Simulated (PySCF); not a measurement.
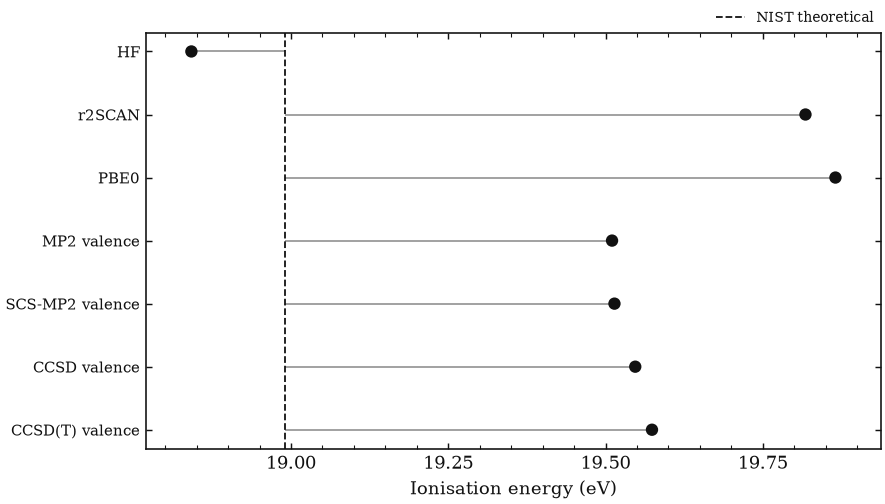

The ionisation energy of an atom or ion with 85 electrons in the configuration [Xe] 4f¹⁴ 5d¹⁰ 6s² 6p⁵ by several methods. PySCF, def2-TZVP with a 60-electron core potential, unrestricted single determinants, no spin-orbit coupling. Methods marked “valence” freeze 18 core electrons.

### Which atom or ion is it?

Rn II (Rn⁺). The values run from 18.84 eV (HF) to 19.87 eV (PBE0). The NIST theoretical value is 18.99 ± 0.06 eV; nearest to it come HF (−0.15) and MP2 valence (+0.52), furthest PBE0 (+0.88 eV).

Note: spin-orbit shift not estimated.
